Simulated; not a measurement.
# Where in k electrons pass: Σ11(113) grain boundary in fcc Al, shift (0.33, 0)

Electrons pass Σ11(113) grain boundary in fcc Al, shift (0.33, 0) along the stacking direction (PBE). Each point is one wave vector in the plane, which is kept on the way through; one spin is counted, at the Fermi level. The mesh has 22 × 22 points.

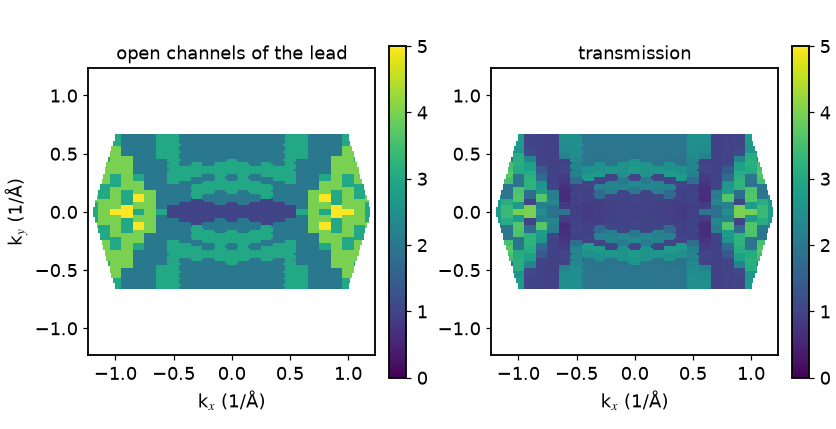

Averaged over the zone the lead offers 2.64 channels a cell and 1.9 pass, 72 %.

Values given without a source come from calculations.

Cost of the run (SCF and transmission, PBE, Al, 36 atoms, k-mesh 9×9×1, cutoff 420 eV): 7.4 min of wall time on 4 threads of Arm Neoverse V1, shared host.
